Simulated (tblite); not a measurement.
```xyz
23
charge -1, multiplicity 1
O    -5.0713   -0.1469    0.5374
C    -3.8255   -0.1076    0.3930
C    -2.9420   -1.0936    0.9480
C    -1.5865   -1.0348    0.7997
C    -0.9536   -0.0117    0.0701
C     0.4848    0.0377   -0.0865
C     1.3517   -0.5240    0.8641
C     2.7225   -0.4820    0.7148
C     3.2906    0.1308   -0.3929
O     4.6639    0.1911   -0.5707
C     2.4599    0.6985   -1.3505
C     1.0916    0.6477   -1.1978
C    -1.7988    0.9592   -0.4977
C    -3.1543    0.9270   -0.3418
H    -3.3922   -1.9123    1.4986
H    -0.9805   -1.8299    1.2238
H     0.9412   -0.9872    1.7495
H     3.3655   -0.9230    1.4713
H     5.0773   -0.2497    0.1799
H     2.9071    1.1675   -2.2154
H     0.4685    1.0750   -1.9697
H    -1.3553    1.7875   -1.0418
H    -3.7693    1.7080   -0.7753
```

What structure does this define?

The species is C12H9O2(-). Its SMILES string is `[O-]c1ccc(-c2ccc(O)cc2)cc1`. Independent rings (smallest set): 2 of 6 members, 2 of them aromatic. Among its groups: phenol. Coordination: 12 C trigonal planar; 1 O bent.

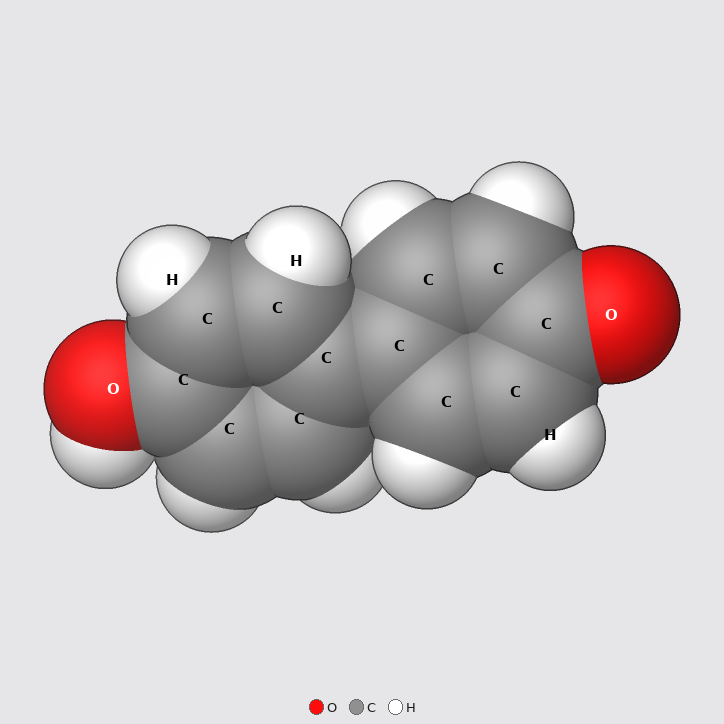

Simulated data, not a measurement (program: tblite).

Time and hardware: the GFN2-xTB harmonic vibrations run behind this (23 atoms in its input) needed 1.2 s of wall time on one thread of Arm Neoverse V2, with a peak memory of 0.18 GiB. The host was shared with other jobs, which can slow a run.
